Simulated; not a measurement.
# Single-point calculation, with input and output: VN₃H₅F

- system: VN₃H₅F, multiplicity 3, SMILES [NH]=[V]([NH2])([NH2])[F]
- method: UKS BLYP-d3bj/def2-SVP

The geometry comes from this level: PBE0-D4/def2-TZVP.

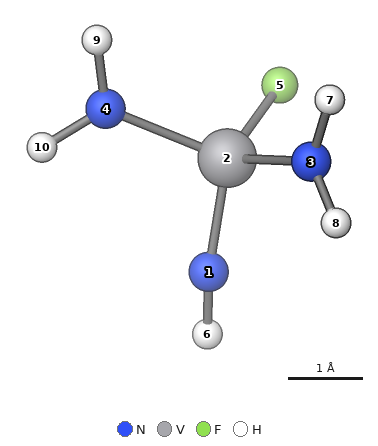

The structure as given in the input (ball-and-stick view, seen at a tilt; atoms are numbered from 1 in the order of the input). Sticks mark near contacts. Bond lengths as drawn: F–V 1.76 Å, H–N 1.01 Å and N–V 1.61 to 1.83 Å.

### What the run reported

```csv
quantity,value
outcome,refused by the program
hardware,"4 threads of Arm Neoverse V1, 23 GiB of memory available, shared host"
```

This input holds a deliberate fault: key. The program refused the input: “YAML parse error: error: line 20 column 1: unknown field `outputs`, expected one of crystal, accuracy, basis, kpoints, hamiltonian, magnetization, projection, total_charge, correlation, batch, efield, external_charges, scf, relax, neb, saddle, md, ramp, phonons, dielectric, real_time, elastic, magnetic_configurations, …”

### Input file
```yaml
crystal:
  periodic: [false, false, false]
  atoms:
    - {symbol: N, position_ang: [-1.274244, 0.695160, 0.856699]}
    - {symbol: V, position_ang: [-0.377700, -0.022208, -0.270102]}
    - {symbol: N, position_ang: [0.252096, -1.551285, 0.507037]}
    - {symbol: N, position_ang: [0.953682, 1.165865, -0.663779]}
    - {symbol: F, position_ang: [-1.235617, -0.436197, -1.745003]}
    - {symbol: H, position_ang: [-2.085612, 1.100917, 1.305376]}
    - {symbol: H, position_ang: [0.922611, -2.149844, 0.043454]}
    - {symbol: H, position_ang: [0.103012, -1.833441, 1.461955]}
    - {symbol: H, position_ang: [1.719117, 0.926833, -1.280021]}
    - {symbol: H, position_ang: [1.105854, 2.053001, -0.212617]}
basis:
  gaussian: {orbitals: def2-SVP, fitting: {mean_field: def2-universal-jkfit}, final_grid: {core_spheres: 20, valence_spheres: 16, degree: 47}}
magnetization: {spin_polarized: true, initial_magnetization: 2}
hamiltonian: {xc: {name: BLYP}, dispersion: d3bj}
accuracy: high
scf: {lower_state_search: full}
outputs: {forces: true}
output: {forces: true}
```

Launched with:
```bash
dft run in.yaml --threads 4 --pin off --events-out ev --progress --plain --max-ram 10444MiB
```

### What the program printed
```
Error: YAML parse error: error: line 20 column 1: unknown field `outputs`, expected one of crystal, accuracy, basis, kpoints, hamiltonian, magnetization, projection, total_charge, correlation, batch, efield, external_charges, scf, relax, neb, saddle, md, ramp, phonons, dielectric, real_time, elastic, magnetic_configurations, gw, evaluate, workflow, output, checkpoint, execution
  --> <input>:20:1
   |
18 | accuracy: high
19 | scf: {lower_state_search: full}
20 | outputs: {forces: true}
   | ^ unknown field `outputs`, expected one of crystal, accuracy, basis, kpoints, hamiltonian, magnetization, projection, total_charge, correlation, batch, efield, external_charges, scf, relax, neb, saddle, md, ramp, phonons, dielectric, real_time, elastic, magnetic_configurations, gw, evaluate, workflow, output, checkpoint, execution
21 | output: {forces: true}
   |
```

Time and hardware: the run behind this (10 atoms in its input) lasted 0.05 s of wall time on 4 threads of Arm Neoverse V1. The machine was shared with other jobs. The program was a development build.
